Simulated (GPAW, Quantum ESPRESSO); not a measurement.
# Cl K ELNES/XANES of LiCl (Fm-3m) from DFT, part 2 of 5

Do two independent programs agree on the Cl K edge of LiCl (Fm-3m)? The same cell and functional are run with XSpectra and with GPAW.

Quantum ESPRESSO 7.5 and GPAW 26.7.0; core-hole supercells, plane-wave PAW PBE.

So far. Step 2 (Ground state of the crystal (Quantum ESPRESSO)): The mesh shows a gap of 6.33 eV, so the hole is first treated in a charged cell, without the excited electron. Step 3 (Spectrum without a core hole, Cl atom 1 (Quantum …): Main maxima below 24 eV (height): 4.1 eV (2.28), 5.1 eV (2.89), 7.8 eV (1.11), 16.2 eV (1.24), 19.1 eV (1.03) and 22.7 eV (1.32). A K edge sees empty p states on the absorber.

The database entry behind the starting cell differs from later determinations by our own check (0.1 to 0.3 % short, probably kX units), so it need not match the best structure at ambient conditions.

### Step 6. The atom with a core hole (Quantum ESPRESSO)

Level of this step: all-electron atom with a core hole and its PAW potential, PBE, scalar-relativistic (Quantum ESPRESSO).

The final state has one core electron fewer, so a PAW data set is made for an atom with that hole.

Input file Cl.pbe-nl-kjpaw-1sch.ld1.in:

```
&input
   title='Cl', zed=17., rel=1, iswitch=3, dft='PBE',
   config='1s1 2s2 2p6 3s2 3p6 3d-1'
/
&inputp
   file_pseudopw='Cl.pbe-nl-kjpaw-1sch.UPF', author='',
   lpaw=.true.,
   pseudotype=3,
   lloc=2,
   which_augfun='PSQ',
   rmatch_augfun_nc=.true.,
   nlcc=.true.,
   new_core_ps=.true.,
   rcore=1.3,
   tm=.true.,
   zval=8,
   lgipaw_reconstruction=.true., use_paw_as_gipaw=.true.
/
5
3S  1  0  2.00  0.00  1.20  1.30  0.0
3S  1  0  0.00  6.20  1.20  1.30  0.0
3P  2  1  6.00  0.00  1.30  1.60  0.0
3P  2  1  0.00  3.20  1.30  1.60  0.0
3D  3  2  0.00  1.50  1.10  1.10  0.0
```

Started as:

```console
$ ld1.x < Cl.pbe-nl-kjpaw-1sch.ld1.in > Cl.pbe-nl-kjpaw-1sch.ld1.out
```

Log:

```text
     [... banner and references ...]
PAW data will be used for GIPAW calculation
     --------------------------- All-electron run ----------------------------

     Cl
     scalar relativistic calculation

     atomic number is 17.00
     dft =PBE   lsd =0 sic =0 latt =0  beta=0.20 tr2=1.0E-14
     Exchange-correlation= PBE
                           (   1   4   3   4   0   0   0)
     mesh =1157 r(mesh) = 101.16842 a.u. xmin = -7.00 dx = 0.01250
     1 Ry =  13.60569312 eV, c = 137.03599908

     n l     nl                  e(Ry)          e(Ha)          e(eV)
     1 0     1S 1( 1.00)      -215.1942      -107.5971     -2927.8666
     2 0     2S 1( 2.00)       -21.0143       -10.5071      -285.9135
     2 1     2P 1( 6.00)       -16.9251        -8.4626      -230.2781
[...]
final scf error:  9.1E-15 reached in  31 iterations

     Etot =    -714.847720 Ry,    -357.423860 Ha,   -9725.998713 eV

     Ekin =     717.239954 Ry,     358.619977 Ha,    9758.546711 eV
     Encl =   -1746.843497 Ry,    -873.421748 Ha,  -23767.016554 eV
     Eh   =     362.042744 Ry,     181.021372 Ha,    4925.842475 eV
     Exc  =     -47.286922 Ry,     -23.643461 Ha,    -643.371346 eV

     normalization and overlap integrals

     s(1S/1S) =  1.000000  <r> =   0.0894  <r2> =    0.0107  r(max) =   0.0588
     s(1S/2S) = -0.001307
     s(1S/3S) = -0.000421
     s(2S/2S) =  1.000000  <r> =   0.4239  <r2> =    0.2132  r(max) =   0.3471
     s(2S/3S) = -0.000230
     s(2P/2P) =  1.000000  <r> =   0.3781  <r2> =    0.1774  r(max) =   0.2842
     s(2P/3P) = -0.000171
     s(3S/3S) =  1.000000  <r> =   1.4352  <r2> =    2.3991  r(max) =   1.1964
     s(3P/3P) =  1.000000  <r> =   1.6606  <r2> =    3.3290  r(max) =   1.2895

[...]
final scf error:  9.1E-15 reached in  31 iterations

     Etot =    -714.847720 Ry,    -357.423860 Ha,   -9725.998713 eV

     Ekin =     717.239954 Ry,     358.619977 Ha,    9758.546711 eV
     Encl =   -1746.843497 Ry,    -873.421748 Ha,  -23767.016554 eV
     Eh   =     362.042744 Ry,     181.021372 Ha,    4925.842475 eV
     Exc  =     -47.286922 Ry,     -23.643461 Ha,    -643.371346 eV

     normalization and overlap integrals

     s(1S/1S) =  1.000000  <r> =   0.0894  <r2> =    0.0107  r(max) =   0.0588
     s(1S/2S) = -0.001307
     s(1S/3S) = -0.000421
     s(2S/2S) =  1.000000  <r> =   0.4239  <r2> =    0.2132  r(max) =   0.3471
     s(2S/3S) = -0.000230
     s(2P/2P) =  1.000000  <r> =   0.3781  <r2> =    0.1774  r(max) =   0.2842
     s(2P/3P) = -0.000171
     s(3S/3S) =  1.000000  <r> =   1.4352  <r2> =    2.3991  r(max) =   1.1964
     s(3P/3P) =  1.000000  <r> =   1.6606  <r2> =    3.3290  r(max) =   1.2895

     ------------------------ End of All-electron run ------------------------

     ---------------------- Testing the pseudopotential ----------------------

     Cl
     scalar relativistic calculation

     atomic number is 17.00   valence charge is  8.00
     dft = SLA  PW   PBX  PBC   lsd =0 sic =0 latt =0  beta=0.20 tr2=1.0E-14
     mesh =1157 r(mesh) = 101.16842 xmin = -7.00 dx = 0.01250

     n l     nl             e AE (Ry)        e PS (Ry)    De AE-PS (Ry)
     1 0     3S   1( 2.00)       -1.70581       -1.70583        0.00002
     2 1     3P   1( 6.00)       -0.76300       -0.76301        0.00001

     eps = 1.2E-16  iter =  4

     Etot =    -714.847720 Ry,    -357.423860 Ha,   -9725.998713 eV
     Etotps =   -80.606261 Ry,     -40.303131 Ha,   -1096.704054 eV

     Ekin =      52.192744 Ry,      26.096372 Ha,     710.118458 eV
     Encl =    -121.813522 Ry,     -60.906761 Ha,   -1657.357401 eV
     Ehrt =      36.301432 Ry,      18.150716 Ha,     493.906148 eV
     Ecxc =     -47.286915 Ry,     -23.643458 Ha,    -643.371259 eV
     (Ecc =      -0.404578 Ry,      -0.202289 Ha,      -5.504558 eV)

     ---------------------- End of pseudopotential test ----------------------
```

Run time: 0.8 s. Hardware: 1 MPI rank of Intel Xeon 6975P-C (Granite Rapids), shared host; peak memory 0.12 GiB.

Removing the core electron and adding it to the valence shell costs the free atom 2830.3 eV.

### Step 7. Supercell with FCH, Cl atom 1 (Quantum ESPRESSO)

The holes are 6.3 Å apart. The excited electron is left out and a uniform background balances the charge.

Input file scf.in:

```
&control
   calculation='scf', prefix='x', pseudo_dir='../pp', outdir='tmp', tprnfor=.true.
/
&system
   ibrav=0, nat=12, ntyp=3, nbnd=34
   ecutwfc=51, ecutrho=360
   occupations='fixed'
   tot_charge=1
/
&electrons
   conv_thr=1.2e-07, electron_maxstep=120
   mixing_beta=0.5
/
ATOMIC_SPECIES
Cl0 1.0 Cl.pbe-nl-kjpaw-1sch.UPF
Cl 1.0 Cl.pbe-nl-kjpaw.UPF
Li 1.0 Li.pbe-sl-kjpaw.UPF
CELL_PARAMETERS angstrom
  2.56477000 5.12954000 2.56477000
  5.12954000 -2.56477000 -2.56477000
  -2.56477000 5.12954000 -2.56477000
ATOMIC_POSITIONS crystal
Cl0  0.75000000 0.00000000 0.75000000
Cl   0.25000000 0.33333333 0.91666667
Cl   0.75000000 0.66666667 0.08333333
Cl   0.75000000 0.33333333 0.41666667
Cl   0.25000000 0.66666667 0.58333333
Cl   0.25000000 0.00000000 0.25000000
Li   0.00000000 0.00000000 0.00000000
Li   0.50000000 0.33333333 0.16666667
Li   0.00000000 0.66666667 0.33333333
Li   0.00000000 0.33333333 0.66666667
Li   0.50000000 0.66666667 0.83333333
Li   0.50000000 0.00000000 0.50000000
K_POINTS automatic
3 4 4 0 0 0
```

Started as:

```console
$ OMP_NUM_THREADS=1 mpirun --oversubscribe --bind-to none -np 4 pw.x -nk 4 -in scf.in > scf.out
```

Log:

```text
     [... banner and references ...]
[banner, memory and clock lines left out]
using ibrav=0 with symmetry is DISCOURAGED, use correct ibrav instead

     G-vector sticks info

     bravais-lattice index     =            0
     lattice parameter (alat)  =      11.8720  a.u.
     unit-cell volume          =    1366.2278 (a.u.)^3
     number of atoms/cell      =           12
     number of atomic types    =            3
     number of electrons       =        60.00
     number of Kohn-Sham states=           34
     kinetic-energy cutoff     =      51.0000  Ry
     charge density cutoff     =     360.0000  Ry
     scf convergence threshold =      1.2E-07
     mixing beta               =       0.5000
     number of iterations used =            8  plain     mixing
     Exchange-correlation= SLA  PW   PBX  PBC
                           (   1   4   3   4   0   0   0)

     celldm(1)=  11.871973  celldm(2)=   0.000000  celldm(3)=   0.000000
     celldm(4)=   0.000000  celldm(5)=   0.000000  celldm(6)=   0.000000

     crystal axes: (cart. coord. in units of alat)
               a(1) = (   0.408248   0.816497   0.408248 )
               a(2) = (   0.816497  -0.408248  -0.408248 )
               a(3) = (  -0.408248   0.816497  -0.408248 )

     reciprocal axes: (cart. coord. in units 2 pi/alat)
               b(1) = (  0.612372  0.612372  0.612372 )
               b(2) = (  0.816497 -0.000000 -0.816497 )
               b(3) = ( -0.204124  0.612372 -1.020621 )

     PseudoPot. #1 for Cl:     Pseudo is Projector augmented-wave + core cor, Zval =  8.0

     PseudoPot. #2 for Cl:     Pseudo is Projector augmented-wave + core cor, Zval =  7.0

[...]
Davidson diagonalization with overlap
     ethr =  2.22E-09,  avg # of iterations =  2.0

     total energy              =    -569.20822663 Ry
     estimated scf accuracy    <       0.00000015 Ry

     iteration #  9     ecut=    51.00 Ry     beta= 0.50
     Davidson diagonalization with overlap
     ethr =  2.50E-10,  avg # of iterations =  4.0

     End of self-consistent calculation

          k = 0.0000 0.0000 0.0000 (  8463 PWs)   bands (ev):

   -41.7077 -41.7058 -41.7053 -41.7053 -41.6842 -41.6834 -17.2491 -11.2452
   -10.7682 -10.7652 -10.4884 -10.4856  -4.5692  -4.5539  -4.5406  -0.5151
    -0.4053  -0.1091  -0.0899   0.3288   0.3461   0.3648   0.6410   1.1239
     1.2234   1.4143   1.4388   1.8826   2.0763   2.0866   7.5098   8.6805
     9.5508  10.0869

     [... bands of 16 further k-points ...]

     highest occupied, lowest unoccupied level (ev):     2.0866    7.5098

!    total energy              =    -569.20822670 Ry
     total all-electron energy =     -5421.792537 Ry
     estimated scf accuracy    <          5.6E-09 Ry

     The total energy is the sum of the following terms:
     one-electron contribution =     -70.71789899 Ry
     hartree contribution      =      51.64534614 Ry
     xc contribution           =     -63.90683144 Ry
     ewald contribution        =    -200.48439314 Ry
     one-center paw contrib.   =    -285.74444927 Ry

     convergence has been achieved in   9 iterations

     Forces acting on atoms (cartesian axes, Ry/au):

     atom    1 type  1   force =     0.00000000    0.00000000    0.00000000
     atom    2 type  2   force =    -0.00691899    0.00000000    0.00691899
     atom    3 type  2   force =    -0.00030376    0.00000000    0.00030376
[...]
atom   11 type  3   force =    -0.03323142   -0.00317280   -0.00314233
     atom   12 type  3   force =    -0.00285083   -0.03290864   -0.00285083

     Total force =     0.082990     Total SCF correction =     0.000039

     XML data file, charge density, pseudopotentials, collected wavefunctions
```

The job ended after 21 s (4 MPI ranks; peak memory 0.2 GiB; 82 s of CPU time).

Energy with the hole: -73767.245 eV, cores included.

### Step 8. Spectrum with FCH, Cl atom 1 (Quantum ESPRESSO)

The Lanczos recursion gives the spectrum without computing empty bands; each polarisation needs a run of its own on the full k mesh. xe0 is set between filled and empty states, and states below it are cut. The file of filecore holds the core orbital, taken from the hole-free data set.

Input file xspectra.in:

```
&input_xspectra
   calculation='xanes_dipole', edge='K'
   prefix='x', outdir='tmp', xiabs=1, xe0=4.7982
   xonly_plot=.false., x_save_file='xanes.sav'
   xniter=3000, xcheck_conv=20, xerror=0.005
   xcoordcrys=.false., xepsilon(1)=1, xepsilon(2)=0, xepsilon(3)=0
/
&plot
   xnepoint=413, xemin=-10, xemax=45, terminator=.true., cut_occ_states=.true.
   xgamma=0.4
/
&pseudos
   filecore='../Cl.wfc'
/
&cut_occ
   cut_desmooth=0.1, cut_stepl=0.05, cut_stepu=0.05, cut_ierror=1e-5
/
4 5 5 0 0 0
```

xspectra_1.in, as its differences from xspectra.in of step 8:

```diff
@@ -5,3 +5,3 @@
    xniter=3000, xcheck_conv=20, xerror=0.005
-   xcoordcrys=.false., xepsilon(1)=1, xepsilon(2)=0, xepsilon(3)=0
+   xcoordcrys=.false., xepsilon(1)=0, xepsilon(2)=1, xepsilon(3)=0
 /
```

Started as:

```console
$ OMP_NUM_THREADS=1 mpirun --oversubscribe --bind-to none -np 4 xspectra.x -nk 4 -in xspectra.in > xspectra.out
```

Log:

```text
     [... banner and references ...]
Reading input_file

     calculation: xanes_dipole

     xepsilon  [cartesian coordinates]:   1.000000   0.000000   0.000000

     xonly_plot: FALSE
        => complete calculation: Lanczos + spectrum plot

     filecore (core-wavefunction file): ../Cl.wfc

     main plot parameters:
        cut_occ_states: TRUE
        gamma_mode:  constant
        -> using xgamma [eV]:  0.40
        xemin [eV]: -10.00
        xemax [eV]:  45.00
        xnepoint:  413
        xe0 [eV]:   4.798200 (energy zero read in input file)

     WARNING: variable ef_r is obsolete

                      Reading SCF save directory: x.save

     tmp/x.save/

     Exchange-correlation= PBE
                           (   1   4   3   4   0   0   0)

     G-vector sticks info

                           Getting the Fermi energy

     From SCF save directory:
        ehomo [eV]:    2.0866 (highest occupied level)
        elumo [eV]:    7.5098 (lowest occupied level)
        ef    [eV]:    2.0866

     -> ef (in eV) will be written in x_save_file

                           Energy zero of the spectrum

     -> ef will NOT be used as energy zero of the spectrum
       (because xe0 read in input file)

     G-vector sticks info

     bravais-lattice index     =            0
     lattice parameter (alat)  =      11.8720  a.u.
     unit-cell volume          =    1366.2278 (a.u.)^3
     number of atoms/cell      =           12
     number of atomic types    =            3
     number of electrons       =        60.00
     number of Kohn-Sham states=           34
     kinetic-energy cutoff     =      51.0000  Ry
     charge density cutoff     =     360.0000  Ry
     Exchange-correlation= PBE
                           (   1   4   3   4   0   0   0)

     celldm(1)=  11.871973  celldm(2)=   0.000000  celldm(3)=   0.000000
     celldm(4)=   0.000000  celldm(5)=   0.000000  celldm(6)=   0.000000

     crystal axes: (cart. coord. in units of alat)
               a(1) = (   0.408248   0.816497   0.408248 )
               a(2) = (   0.816497  -0.408248  -0.408248 )
               a(3) = (  -0.408248   0.816497  -0.408248 )

     reciprocal axes: (cart. coord. in units 2 pi/alat)
               b(1) = (  0.612372  0.612372  0.612372 )
               b(2) = (  0.816497 -0.000000 -0.816497 )
               b(3) = ( -0.204124  0.612372 -1.020621 )

     PseudoPot. #1 for Cl:     Pseudo is Projector augmented-wave + core cor, Zval =  8.0

     PseudoPot. #2 for Cl:     Pseudo is Projector augmented-wave + core cor, Zval =  7.0

     PseudoPot. #3 for Li:     Pseudo is Projector augmented-wave, Zval =  3.0

     atomic species   valence    mass     pseudopotential
     Cl0               8.00     1.00000     Cl( 1.00)
     Cl                7.00     1.00000     Cl( 1.00)
     Li                3.00     1.00000     Li( 1.00)

      4 Sym. Ops., with inversion, found

   Cartesian axes

     site n.     atom                  positions (alat units)
         1        Cl0    tau(   1) = (  -0.0000000   1.2247449  -0.0000000  )
         2        Cl     tau(   2) = (  -0.0000000   0.8164966  -0.4082483  )
         3        Cl     tau(   3) = (   0.8164966   0.4082483   0.0000000  )
         4        Cl     tau(   4) = (   0.4082483   0.8164966   0.0000000  )
         5        Cl     tau(   5) = (   0.4082483   0.4082483  -0.4082483  )
         6        Cl     tau(   6) = (   0.0000000   0.4082483   0.0000000  )
         7        Li     tau(   7) = (   0.0000000   0.0000000   0.0000000  )
         8        Li     tau(   8) = (   0.4082483   0.4082483   0.0000000  )
         9        Li     tau(   9) = (   0.4082483  -0.0000000  -0.4082483  )
        10        Li     tau(  10) = (  -0.0000000   0.4082483  -0.4082483  )
        11        Li     tau(  11) = (   0.4082483   0.8164966  -0.4082483  )
        12        Li     tau(  12) = (   0.0000000   0.8164966   0.0000000  )

     number of k points=   100

     Number of k-points >= 100: set verbosity='high' to print them.

     Dense  grid:   157539 G-vectors     FFT dimensions: (  72,  72,  72)

     Smooth grid:    67179 G-vectors     FFT dimensions: (  54,  54,  54)

     The potential is recalculated from file :
     tmp/x.save/charge-density

     Starting wfcs are   54 atomic wfcs
     Checking if some PAW data can be deallocated...

               Reading core wavefunction file for the absorbing atom

     ../Cl.wfc successfully read

                              Attributing the PAW radii
                     for the absorbing atom [units: Bohr radius]

        PAW proj 1: r_paw(l= 0)= 1.95  (1.5*r_cut)
        PAW proj 2: r_paw(l= 0)= 1.95  (1.5*r_cut)
        PAW proj 3: r_paw(l= 1)= 2.40  (1.5*r_cut)
        PAW proj 4: r_paw(l= 1)= 2.40  (1.5*r_cut)

        NB: The calculation will not necessary use all these r_paw values.
            - For a edge in the electric-dipole approximation,
              only the r_paw(l=1) values are used.
            - For a K edge in the electric-quadrupole approximation,
              only the r_paw(l=2) values are used.

            - For a L2 or L3 edge in the electric-quadrupole approximation,

              all projectors (s, p and d) are used.

                          Starting XANES calculation
                     in the electric dipole approximation

     Method of calculation based on the Lanczos recursion algorithm
        - STEP 1: Construction of a kpoint-dependent Lanczos basis,
          in which the Hamiltonian is tridiagonal (each 'iter'
          corresponds to the calculation of one more Lanczos vector)
        - STEP 2: Calculation of the cross-section as a continued fraction
          averaged over the k-points.

     ... Begin STEP 1 ...

        Radial transition matrix element(s) used in the calculation of the
        initial vector of the Lanczos basis (|tilde{phi}_abs> normalized)
        | For PAW proj. (l=1) #1: radial matrix element =   0.018887608
        | For PAW proj. (l=1) #2: radial matrix element =   0.026028373

NB: the    25 k-point are not all listed below because npool=  4
        |-------------------------------------------------------------
        ! k-point #     1:  ( 0.0000,  0.0000,  0.0000),  0.0200,   1
        |-------------------------------------------------------------
 okvan= T
        |   Norm of the initial Lanczos vector: 0.17843930E-01
        |   Estimated error at iter     20:   1.00529244
        |   Estimated error at iter     40:   0.21955204
        |   Estimated error at iter     60:   0.13393651
        |   Estimated error at iter     80:   0.08550411
        |   Estimated error at iter    100:   0.14233897
[...]
!   => CONVERGED at iter    320 with error=  0.00478770
        |-------------------------------------------------------------
        ! k-point #     2:  (-0.0408,  0.1225, -0.2041),  0.0200,   1
        |-------------------------------------------------------------
 okvan= T
        |   Norm of the initial Lanczos vector: 0.17840843E-01
[...]
!   => CONVERGED at iter    480 with error=  0.00447048
        |-------------------------------------------------------------
     [... 22 further k-points ...]
        ! k-point #    25:  ( 0.4899,  0.4899, -1.4697),  0.0200,   1
        |-------------------------------------------------------------
 okvan= T
        |   Norm of the initial Lanczos vector: 0.17841067E-01
[...]
|   Estimated error at iter    420:   0.01042897
        |   Estimated error at iter    440:   0.00969866
        |   Estimated error at iter    460:   0.00920903
        !   => CONVERGED at iter    480 with error=  0.00496021

     Results of STEP 1 successfully written in x_save_file
     x_save_file name:
     ->  xanes.sav
     x_save_file version:  2

     ... End STEP 1 ...

     ... Begin STEP 2 ...

     The spectrum is calculated using the following parameters:
        xe0 [eV]:    4.7982
        the occupied states are elimintate from the spectrum
        xemin [eV]: -10.00
        xemax [eV]:  45.00
        xnepoint:  413
        constant broadening parameter [eV]:    0.400
        Core level energy [eV]:  -2822.
         (from electron binding energy of neutral atoms in X-ray data booklet)

     Cross-section successfully written in xanes.dat

     ... End STEP 2 ...

                                END JOB XSpectra
```

Elapsed: 99 s, on 4 MPI ranks; peak memory 0.15 GiB; 6.6 min of CPU time.

The Cl K spectrum, Cl atom 1, full core hole (charged cell) (energy from the lowest empty level; intensity scaled to a mean of 1 over the first 20 eV; the points at xe0, where the cut of filled states can leave a spike, are interpolated):

| E (eV) | intensity |
| --- | --- |
| -2.0 | 0.05 |
| -0.5 | 0.10 |
| 1.0 | 0.39 |
| 2.5 | 1.47 |
| 4.0 | 2.88 |
| 5.5 | 1.59 |
| 7.0 | 0.62 |
| 8.5 | 0.66 |
| 10.0 | 0.45 |
| 11.5 | 0.42 |
| 13.0 | 0.78 |
| 14.5 | 0.92 |
| 16.0 | 1.24 |
| 17.5 | 1.00 |
| 19.0 | 0.87 |
| 20.5 | 0.85 |
| 22.0 | 1.18 |
| 23.5 | 1.36 |
| 25.0 | 0.86 |
| 26.5 | 0.96 |
| 28.0 | 1.20 |
| 29.5 | 1.20 |
| 31.0 | 1.25 |

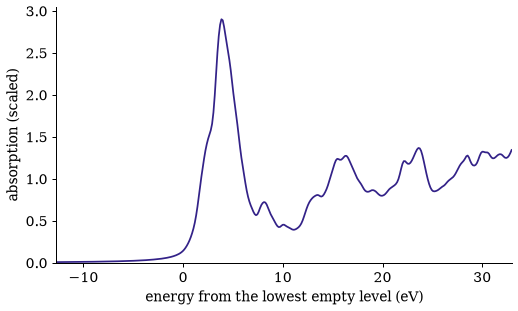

The Cl K edge, Cl atom 1, full core hole (charged cell): main maxima at 3.8, 16.3 and 23.6 eV.

Main maxima below 24 eV (height): 3.8 eV (2.90), 8.1 eV (0.72), 16.3 eV (1.28) and 23.6 eV (1.37). 

The hole costs E(hole) − E(ground) = 2831.09 eV, and the lowest empty level of the hole cell lies at 7.51 eV, which puts the zero at 2838.60 eV. One term is added: -17.92 eV, since the hole is spin-paired here and a spin-polarised one costs that much less in the free atom (computed apart). The photon energy is then 2820.68 eV. The functional and the charged cell's background leave an error of a few eV in such absolute values.

(Continued in part 3 of 5.)

[Banner, clock and machine lines of the logs are left out without a mark of their own.]

[Logs are printed without paths, hosts, clocks, repeated set-up lines and the standing remarks that a program may print on its own settings, such as how far it seeks lower states.]

[Hosts, paths, dates, database ids (printed as entryN), source tags and the programs' standing remarks are cut or masked in the printed files.]

[Lists of maxima count a maximum above −3 eV only where it reaches 4 % of the highest in the window and stands out from its surroundings by 2 % of it (1.5 % where it reaches 55 %); shoulders and weaker maxima are passed over, and of the rest the first, up to two pre-edge ones and the few strongest are named.]
